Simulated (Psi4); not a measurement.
# CdHOF (SMILES [OH][Cd][F]) at DSD-PBEP86/def2-SVP (core potential, density fitting for correlation)

Aim: the energy change on altering one bond length of CdHOF at DSD-PBEP86/def2-SVP (core potential, density fitting for correlation), from 2 runs. 

The results are computed with Psi4 1.11.

1 further run of the same task is left out (it didn't finish).

## Step 1: Starting point

CdHOF has 4 atoms, charge 0, and is taken as a singlet. As SMILES, `[OH][Cd][F]`. The shape is that of a PBE0-D4/def2-TZVP optimisation.

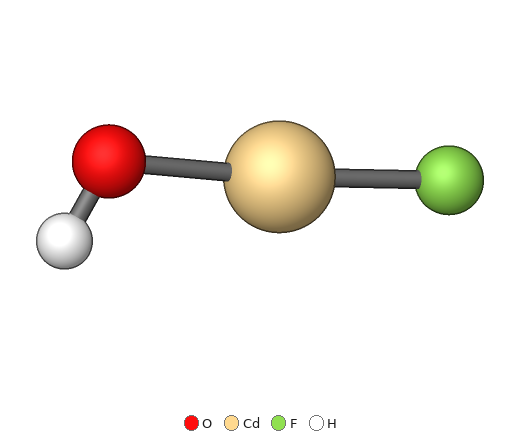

Viewed from a chosen angle; oxygen red, cadmium orange, fluorine green, hydrogen white.

## Step 2: A single-point energy at DSD-PBEP86/def2-SVP (core potential, density fitting for correlation)

File cdfho.xyz:

```xyz
4
CdFHO
O     -0.855700     0.706600    -0.796900
Cd     0.572200    -0.196100     0.181200
F      2.065500    -1.026500     1.074500
H     -1.726600     0.455700    -0.479200
```

File cdfho.py:

```python
import psi4

psi4.set_memory('1600 MB')
psi4.set_num_threads(1)
psi4.core.set_output_file('psi4.out', False)

with open('cdfho.xyz') as f:
    atoms = ''.join(f.readlines()[2:])
mol = psi4.geometry('0 1\n' + atoms + 'symmetry c1\nno_reorient\nno_com')

options = {'basis': 'def2-SVP', 'puream': True, 'e_convergence': 1e-09, 'd_convergence': 1e-08, 'scf_type': 'pk', 'dft_radial_points': 99, 'dft_spherical_points': 590, 'num_frozen_docc': 2}
psi4.set_options(options)

e_tot = psi4.energy("DSD-PBEP86", molecule=mol)
print(f'DSD-PBEP86 energy: {e_tot:.10f} Eh')
for k, v in sorted(psi4.core.scalar_variables().items()):
    print(f'{k:45s} {v:18.10f}')
```

On the command line:

```sh
$ python cdfho.py
```

psi4.out:

```text
[...]
    !!!  WARNING: ECP capability is in beta. Please check occupations closely.  !!!
[...]
  Running in c1 symmetry.
[...]
  Nuclear repulsion =  112.371744168452153
[...]
  Multiplicity = 1
[...]
  Nalpha       = 19
  Nbeta        = 19
[...]
    Number of basis functions: 64
[...]
   @RKS iter   1:  -342.02027776680313   -1.30645e+00   1.19484e-02 ADIIS/DIIS
[...]
   @RKS iter  13:  -342.27486148762125   -5.68434e-13   2.92492e-09 DIIS
[...]
    Orbital Energies [Eh]
    ---------------------
    Doubly Occupied:
       1A    -25.629114     2A    -20.028717     3A     -4.634089
       4A     -3.049924     5A     -3.049069     6A     -3.043077
       7A     -1.299402     8A     -1.142784     9A     -0.721270
      10A     -0.711810    11A     -0.711209    12A     -0.709370
      13A     -0.709361    14A     -0.542914    15A     -0.476430
      16A     -0.473051    17A     -0.470310    18A     -0.414249
      19A     -0.401229
[...]
  @RKS Final Energy:  -342.27486148762125
   => Energetics <=
    Nuclear Repulsion Energy =            112.3717441684521532
    One-Electron Energy =                -765.7529297974988367
    Two-Electron Energy =                 321.1474782229013272
    DFT Exchange-Correlation Energy =     -10.0411540814758151
    Empirical Dispersion Energy =           0.0000000000000000
    VV10 Nonlocal Energy =                  0.0000000000000000
    Total Energy =                       -342.2748614876212514
[...]
 Multipole Moments:
 ------------------------------------------------------------------------------------
     Multipole            Electronic (a.u.)      Nuclear  (a.u.)        Total (a.u.)
 ------------------------------------------------------------------------------------
 L = 1.  Multiply by 2.5417464519 to convert [e a0] to [Debye]
 Dipole X            :        -41.3908692           40.5559793           -0.8348899
 Dipole Y            :         13.2711932          -13.3263486           -0.0551554
 Dipole Z            :        -12.0769594           12.1700252            0.0930658
 Magnitude           :                                                    0.8418696
[...]
```

The script printed:

```text
DSD-PBEP86 energy: -342.6588556051 Eh
CURRENT ENERGY                                   -342.6588556051
CURRENT REFERENCE ENERGY                         -342.2748614876
DD SOLVATION ENERGY                                 0.0000000000
DFT FUNCTIONAL TOTAL ENERGY                      -342.2748614876
DFT TOTAL ENERGY                                 -342.6588556051
DFT VV10 ENERGY                                     0.0000000000
DFT XC ENERGY                                     -10.0411540815
DOUBLE-HYBRID CORRECTION ENERGY                    -0.3839941174
DSD-PBEP86 DOUBLE-HYBRID CORRECTION ENERGY         -0.3839941174
DSD-PBEP86 TOTAL ENERGY                          -342.6588556051
GRID ELECTRONS ALPHA                               19.0000002703
GRID ELECTRONS BETA                                19.0000002703
GRID ELECTRONS TOTAL                               38.0000005405
NUCLEAR REPULSION ENERGY                          112.3717441685
ONE-ELECTRON ENERGY                              -765.7529297975
PCM POLARIZATION ENERGY                             0.0000000000
PE ENERGY                                           0.0000000000
SCF ITERATION ENERGY                             -342.2748614876
SCF ITERATIONS                                     13.0000000000
SCF TOTAL ENERGY                                 -342.2748614876
TWO-ELECTRON ENERGY                               321.1474782229
XC GRID RADIAL POINTS                              99.0000000000
XC GRID SPHERICAL POINTS                          590.0000000000
XC GRID TOTAL POINTS                           223658.0000000000
```

It took 4.8 s on 1 thread of Intel Xeon 6975P-C (Granite Rapids), shared host; peak memory 0.57 GiB.

## Step 3: The distorted shape

File input.json:

```json
{
  "schema_name": "qcschema_input",
  "schema_version": 1,
  "molecule": {
    "schema_name": "qcschema_molecule",
    "schema_version": 2,
    "symbols": ["O", "Cd", "F", "H"],
    "geometry": [-3.02797242, 2.11987776, -2.34995003, -0.32963249, 0.41402199, -0.5016089, 3.90322931, -1.93980387, 2.03051072, -4.6737349, 1.64574547, -1.74958404],
    "molecular_charge": 0,
    "molecular_multiplicity": 1,
    "fix_symmetry": "c1",
    "fix_com": true,
    "fix_orientation": true
  },
  "driver": "energy",
  "model": {
    "method": "dsd-pbep86",
    "basis": "def2-SVP"
  },
  "keywords": {
    "puream": true,
    "e_convergence": 1e-09,
    "d_convergence": 1e-08,
    "scf_type": "pk",
    "dft_radial_points": 99,
    "dft_spherical_points": 590,
    "num_frozen_docc": 2
  }
}
```

On the command line:

```sh
$ psi4 --qcschema input.json -n 1 --memory 1600MB
```

stdout:

```text
[...]
    !!!  WARNING: ECP capability is in beta. Please check occupations closely.  !!!
[...]
  Running in c1 symmetry.
[...]
  Nuclear repulsion =   93.753089253202049
[...]
  Multiplicity = 1
[...]
  Nalpha       = 19
  Nbeta        = 19
[...]
    Number of basis functions: 64
[...]
   @RKS iter   1:  -341.85393365359880   -1.32545e+00   1.27724e-02 ADIIS/DIIS
[...]
   @RKS iter  15:  -342.15964930335963   -1.59162e-12   4.03048e-09 DIIS
[...]
    Orbital Energies [Eh]
    ---------------------
    Doubly Occupied:
       1A    -25.538204     2A    -20.066741     3A     -4.691153
       4A     -3.107750     5A     -3.106895     6A     -3.100694
       7A     -1.179340     8A     -1.174531     9A     -0.770029
      10A     -0.766464    11A     -0.766411    12A     -0.762830
      13A     -0.760612    14A     -0.577731    15A     -0.449585
      16A     -0.438816    17A     -0.372625    18A     -0.372585
      19A     -0.346526
[...]
  @RKS Final Energy:  -342.15964930335963
   => Energetics <=
    Nuclear Repulsion Energy =             93.7530892532020488
    One-Electron Energy =                -728.0354894820197842
    Two-Electron Energy =                 302.1420245471231851
    DFT Exchange-Correlation Energy =     -10.0192736216650342
    Empirical Dispersion Energy =           0.0000000000000000
    VV10 Nonlocal Energy =                  0.0000000000000000
    Total Energy =                       -342.1596493033596289
[...]
 Multipole Moments:
 ------------------------------------------------------------------------------------
     Multipole            Electronic (a.u.)      Nuclear  (a.u.)        Total (a.u.)
 ------------------------------------------------------------------------------------
 L = 1.  Multiply by 2.5417464519 to convert [e a0] to [Debye]
 Dipole X            :         -1.7375995           -0.3611003           -2.0986998
 Dipole Y            :         -8.7827213            9.4269725            0.6442512
 Dipole Z            :         11.6476683          -12.3067658           -0.6590975
 Magnitude           :                                                    2.2921627
[...]
```

The result, in JSON:

```text
{
 "driver": "energy",
 "model": {
  "method": "dsd-pbep86",
  "basis": "def2-SVP"
 },
 "success": true,
 "return_result": -342.5483907056963,
 "properties": {
  "calcinfo_nbasis": 64,
  "calcinfo_nmo": 64,
  "calcinfo_nalpha": 19,
  "calcinfo_nbeta": 19,
  "calcinfo_natom": 4,
  "nuclear_repulsion_energy": 93.75308925320205,
  "return_energy": -342.5483907056963,
  "scf_one_electron_energy": -728.0354894820198,
  "scf_two_electron_energy": 302.1420245471232,
  "scf_xc_energy": -10.019273621665034,
  "scf_dipole_moment": [-2.0986997910209526, 0.6442512195326273, -0.6590974953576403],
  "scf_total_energy": -342.15964930335963,
  "scf_iterations": 15
 }
}
```

Wall time 5.1 s (1 thread of Intel Xeon 6975P-C (Granite Rapids), shared host); peak memory 0.54 GiB.

## Step 4: Results

Level: DSD-PBEP86/def2-SVP (core potential, density fitting for correlation), 2 core orbitals frozen.

| quantity | value |
| --- | --- |
| first shape: total energy | -342.65886 Eh |
| first shape: HOMO energy (SCF part's orbitals) | -10.92 eV |
| first shape: LUMO energy (SCF part's orbitals) | 0.16 eV |
| first shape: HOMO–LUMO gap (SCF part's orbitals) | 11.07 eV |
| distorted shape: total energy | -342.54839 Eh |
| distorted shape: HOMO energy (SCF part's orbitals) | -9.43 eV |
| distorted shape: LUMO energy (SCF part's orbitals) | -2.13 eV |
| distorted shape: HOMO–LUMO gap (SCF part's orbitals) | 7.30 eV |
| energy change with the Cd2–F3 bond stretched from 1.928 to 2.892 Å | 3.006 eV |

With the Cd2–F3 bond stretched from 1.928 to 2.892 Å the energy rises by 3.01 eV (290 kJ/mol). The first shape isn't relaxed at this level, so the change isn't measured from a minimum.
